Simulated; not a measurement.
The polonium ion Po²⁷⁺ in the configuration [Kr] 4d10 4f11 (open shells shared over both j by 2j + 1). Method: Dirac Kohn-Sham, PBE, spin-unpolarised, spherical densities, finite nucleus; computed with the in-house radial solver.

```
Z 84
configuration [Kr] 4d10 4f11
relativity Dirac
functional pbe,pbe
spin unpolarised
j_filling average
nucleus finite rms 5.5628 fm
c 137.035999084
```

Wanted: the large and small radial components of the 4d3/2 spinor.

The spinor has κ = 2: the large component has l = 2 and 1 radial node (r = 0.181 bohr), the small one has l = 1. The small component carries 0.23 % of the norm; ⟨r⟩ = 0.392 bohr and the eigenvalue is −1221 eV.

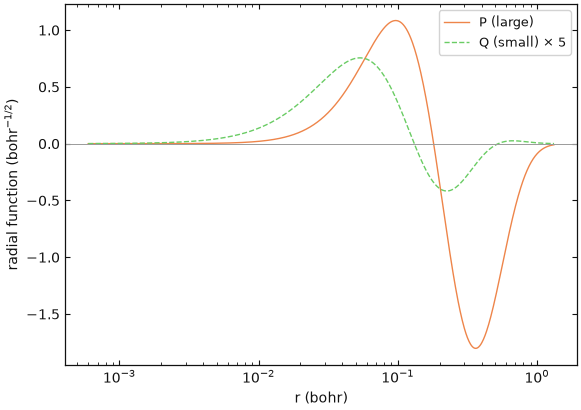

Cost: the run behind this took 0.16 s on one thread (processor not recorded).
